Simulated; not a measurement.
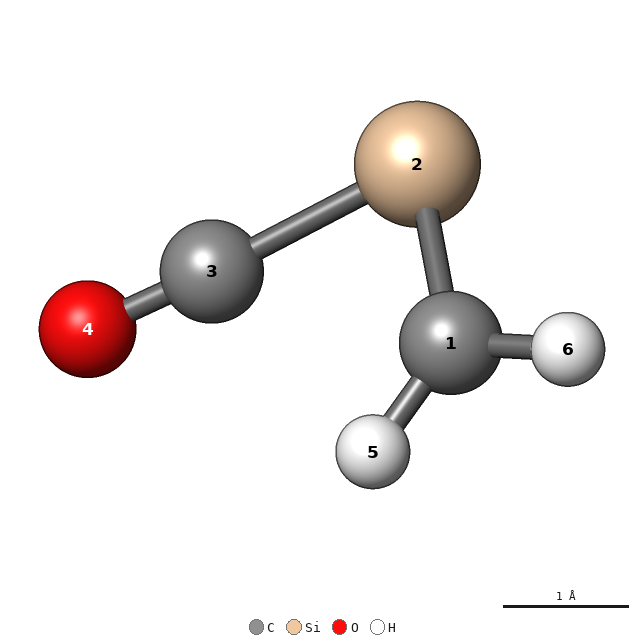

Atoms carry their numbers in the input. The computed structure is the end point of a PBE0-D4/def2-TZVP optimisation. No frequency run is at hand to confirm it as a minimum.

Estimate the angles Si2–C1–H5, Si2–C1–H6, H5–C1–H6, C1–Si2–C3, Si2–C3–O4.

| angle | degrees |
| --- | --- |
| Si2–C1–H5 | 130.4 |
| Si2–C1–H6 | 117.4 |
| H5–C1–H6 | 112.2 |
| C1–Si2–C3 | 83.8 |
| Si2–C3–O4 | 176.8 |

Cost: the PBE0-D4/def2-TZVP run behind this (6 atoms in its input) took 23 s of wall time on 2 threads of Intel Xeon 6975P-C. The host was shared, so the time is rough. The program was a development build.
